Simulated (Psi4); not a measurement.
# B3LYP/def2-TZVP (core potential, sweep point 8) run of SbH3 (SMILES [H][Sb]([H])[H])

What is the vertical ionisation energy of SbH3 at B3LYP/def2-TZVP (core potential, sweep point 8)? The job is set up through a Python script.

Program for the calculation: Psi4 1.11.

2 further runs of the same task are left out: 2 set aside as unsound or not needed.

### 1 The molecule

SbH3: 4 atoms, total charge 0, spin state singlet. SMILES: `[H][Sb]([H])[H]`. The shape comes from GFN2-xTB, which is rough for such elements, and wasn't checked as a minimum.

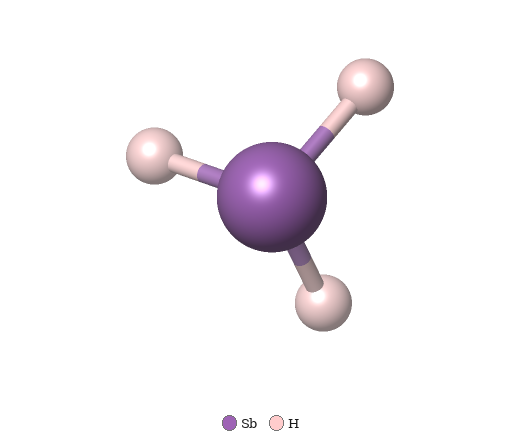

The structure, seen from a chosen angle (antimony purple, hydrogen pink).

### 2 The energy at B3LYP/def2-TZVP (core potential, sweep point 8)

job.py reads:

```python
import psi4

psi4.set_memory(1600000000)
psi4.set_num_threads(1)
psi4.core.set_output_file('run.log', False)

mol = psi4.geometry("""
0 1
Sb    -0.005390     0.006960     0.745310
H      1.362810    -0.030960    -0.238400
H     -0.656650     1.191140    -0.261420
H     -0.700770    -1.167140    -0.245490
symmetry c1
""")

psi4.set_options({
    'basis': 'def2-TZVP',
    'reference': 'rks',
    'puream': True,
    'scf_type': 'pk',
    'dft_radial_points': 99,
    'dft_spherical_points': 590,
})

energy_value = psi4.energy('b3lyp', molecule=mol)
print(f'total energy {energy_value:.8f} hartree = {energy_value * 27.211386:.5f} eV')
for k, v in sorted(psi4.core.scalar_variables().items()):
    print(f'{k:45s} {v:18.10f}')
```

Run with:

```
$ python job.py
```

run.log:

```text
[...]
    !!!  WARNING: ECP capability is in beta. Please check occupations closely.  !!!
[...]
  Running in c1 symmetry.
[...]
  Nuclear repulsion =   22.333711328745839
[...]
  Multiplicity = 1
[...]
  Nalpha       = 13
  Nbeta        = 13
[...]
    Number of basis functions: 68
[...]
   @RKS iter   1:  -241.84279988753104   -1.38265e+00   1.13375e-02 ADIIS/DIIS
[...]
   @RKS iter   7:  -242.11708843659662   -7.28385e-08   4.13498e-07 DIIS
[...]
    Orbital Energies [Eh]
    ---------------------
    Doubly Occupied:
       1A     -5.710481     2A     -3.938210     3A     -3.938202
       4A     -3.933196     5A     -1.296440     6A     -1.296438
       7A     -1.292011     8A     -1.292005     9A     -1.288858
      10A     -0.586715    11A     -0.342791    12A     -0.342306
      13A     -0.275343
[...]
  @RKS Final Energy:  -242.11708843659662
   => Energetics <=
    Nuclear Repulsion Energy =             22.3337113287458386
    One-Electron Energy =                -466.0876428672930842
    Two-Electron Energy =                 218.3058794731103092
    DFT Exchange-Correlation Energy =     -16.6690363711596738
    Empirical Dispersion Energy =           0.0000000000000000
    VV10 Nonlocal Energy =                  0.0000000000000000
    Total Energy =                       -242.1170884365966174
[...]
 Multipole Moments:
 ------------------------------------------------------------------------------------
     Multipole            Electronic (a.u.)      Nuclear  (a.u.)        Total (a.u.)
 ------------------------------------------------------------------------------------
 L = 1.  Multiply by 2.5417464519 to convert [e a0] to [Debye]
 Dipole X            :         -0.0334134            0.0321278           -0.0012856
 Dipole Y            :          0.0446637           -0.0414860            0.0031777
 Dipole Z            :          4.6318582           -4.4425198            0.1893384
 Magnitude           :                                                    0.1893694
[...]
```

On the terminal:

```text
total energy -242.11708844 hartree = -6588.34155 eV
CURRENT ENERGY                                   -242.1170884366
CURRENT REFERENCE ENERGY                         -242.1170884366
DD SOLVATION ENERGY                                 0.0000000000
DFT FUNCTIONAL TOTAL ENERGY                      -242.1170884366
DFT TOTAL ENERGY                                 -242.1170884366
DFT VV10 ENERGY                                     0.0000000000
DFT XC ENERGY                                     -16.6690363712
GRID ELECTRONS ALPHA                               12.9999999152
GRID ELECTRONS BETA                                12.9999999152
GRID ELECTRONS TOTAL                               25.9999998305
NUCLEAR REPULSION ENERGY                           22.3337113287
ONE-ELECTRON ENERGY                              -466.0876428673
PCM POLARIZATION ENERGY                             0.0000000000
PE ENERGY                                           0.0000000000
SCF ITERATION ENERGY                             -242.1170884366
SCF ITERATIONS                                      7.0000000000
SCF TOTAL ENERGY                                 -242.1170884366
TWO-ELECTRON ENERGY                               218.3058794731
XC GRID RADIAL POINTS                              99.0000000000
XC GRID SPHERICAL POINTS                          590.0000000000
XC GRID TOTAL POINTS                           223230.0000000000
```

Wall time 8.1 s (1 thread of Intel Xeon Platinum 8375C at 2.90GHz (Ice Lake), shared host); peak memory 0.66 GiB.

### 3 The doublet cation, same level

h3sb.py reads:

```python
import psi4

psi4.set_memory(1600000000)
psi4.set_num_threads(1)
psi4.set_output_file('run.log', False)

m = psi4.geometry("""
1 2
Sb    -0.005390     0.006960     0.745310
H      1.362810    -0.030960    -0.238400
H     -0.656650     1.191140    -0.261420
H     -0.700770    -1.167140    -0.245490
units angstrom
symmetry c1
""")

psi4.set_options({
    'basis': 'def2-TZVP',
    'reference': 'uks',
    'puream': True,
    'scf_type': 'pk',
    'dft_radial_points': 99,
    'dft_spherical_points': 590,
    'maxiter': 150,
})

e_tot = psi4.energy('b3lyp', molecule=m)
print(f'total energy {e_tot:.8f} hartree = {e_tot * 27.211386:.5f} eV')
for k, v in sorted(psi4.core.scalar_variables().items()):
    print(f'{k:45s} {v:18.10f}')
```

Run with:

```
$ python h3sb.py
```

run.log:

```text
[...]
    !!!  WARNING: ECP capability is in beta. Please check occupations closely.  !!!
[...]
  Running in c1 symmetry.
[...]
  Nuclear repulsion =   22.333711328745839
[...]
  Multiplicity = 2
[...]
  Nalpha       = 13
  Nbeta        = 12
[...]
    Number of basis functions: 68
[...]
   @UKS iter   1:  -241.60224679481041   -1.14210e+00   9.19191e-03 DIIS/ADIIS
[...]
   @UKS iter   8:  -241.74438880464984   -9.69338e-08   4.60679e-07 DIIS
[...]
   @S^2 Observed:                7.521513742E-01
[...]
    Orbital Energies [Eh]
    ---------------------
    Alpha Occupied:
       1A     -6.015491     2A     -4.245212     3A     -4.239425
       4A     -4.239418     5A     -1.600695     6A     -1.600662
       7A     -1.599409     8A     -1.593623     9A     -1.593605
      10A     -0.870280    11A     -0.607187    12A     -0.606570
      13A     -0.571682
    Alpha Virtual:
      14A     -0.259624    15A     -0.259244    16A     -0.186964
      17A     -0.083626    18A     -0.075226    19A     -0.075136
      20A     -0.072404    21A     -0.067706    22A     -0.067672
      23A      0.061864    24A      0.092198    25A      0.092236
[...]
  @UKS Final Energy:  -241.74438880464984
   => Energetics <=
    Nuclear Repulsion Energy =             22.3337113287458386
    One-Electron Energy =                -458.4622299737076219
    Two-Electron Energy =                 210.8259586371500802
    DFT Exchange-Correlation Energy =     -16.4418287968381343
    Empirical Dispersion Energy =           0.0000000000000000
    VV10 Nonlocal Energy =                  0.0000000000000000
    Total Energy =                       -241.7443888046498444
[...]
 Multipole Moments:
 ------------------------------------------------------------------------------------
     Multipole            Electronic (a.u.)      Nuclear  (a.u.)        Total (a.u.)
 ------------------------------------------------------------------------------------
 L = 1.  Multiply by 2.5417464519 to convert [e a0] to [Debye]
 Dipole X            :         -0.0322243            0.0321278           -0.0000965
 Dipole Y            :          0.0424819           -0.0414860            0.0009959
 Dipole Z            :          4.4471617           -4.4425198            0.0046419
 Magnitude           :                                                    0.0047485
[...]
```

On the terminal:

```text
total energy -241.74438880 hartree = -6578.19988 eV
CURRENT ENERGY                                   -241.7443888046
CURRENT REFERENCE ENERGY                         -241.7443888046
DD SOLVATION ENERGY                                 0.0000000000
DFT FUNCTIONAL TOTAL ENERGY                      -241.7443888046
DFT TOTAL ENERGY                                 -241.7443888046
DFT VV10 ENERGY                                     0.0000000000
DFT XC ENERGY                                     -16.4418287968
GRID ELECTRONS ALPHA                               12.9999999439
GRID ELECTRONS BETA                                12.0000000196
GRID ELECTRONS TOTAL                               24.9999999635
NUCLEAR REPULSION ENERGY                           22.3337113287
ONE-ELECTRON ENERGY                              -458.4622299737
PCM POLARIZATION ENERGY                             0.0000000000
PE ENERGY                                           0.0000000000
SCF ITERATION ENERGY                             -241.7443888046
SCF ITERATIONS                                      8.0000000000
SCF TOTAL ENERGY                                 -241.7443888046
TWO-ELECTRON ENERGY                               210.8259586372
XC GRID RADIAL POINTS                              99.0000000000
XC GRID SPHERICAL POINTS                          590.0000000000
XC GRID TOTAL POINTS                           223230.0000000000
```

It took 14 s on 1 thread of Intel Xeon Platinum 8375C at 2.90GHz (Ice Lake), shared host; peak memory 0.66 GiB.

### 4 Outcome

At B3LYP/def2-TZVP (core potential, sweep point 8):

| quantity | value |
| --- | --- |
| singlet SbH3: total energy | -242.11709 Eh |
| singlet SbH3: dipole moment | 0.48 D |
| singlet SbH3: HOMO energy | -7.49 eV |
| singlet SbH3: LUMO energy | -0.36 eV |
| singlet SbH3: HOMO–LUMO gap | 7.13 eV |
| doublet cation: total energy | -241.74439 Eh |
| doublet cation: HOMO energy (highest over α and β) | -15.56 eV |
| doublet cation: LUMO energy (lowest over α and β) | -12.83 eV |
| doublet cation: ⟨S²⟩ | 0.752 |
| vertical ionisation energy (to the doublet cation) | 10.142 eV |

Removing an electron at fixed nuclei costs 10.14 eV (234 kcal/mol). −ε(HOMO) before ionisation, 7.49 eV, is 2.65 eV below this ionisation energy.
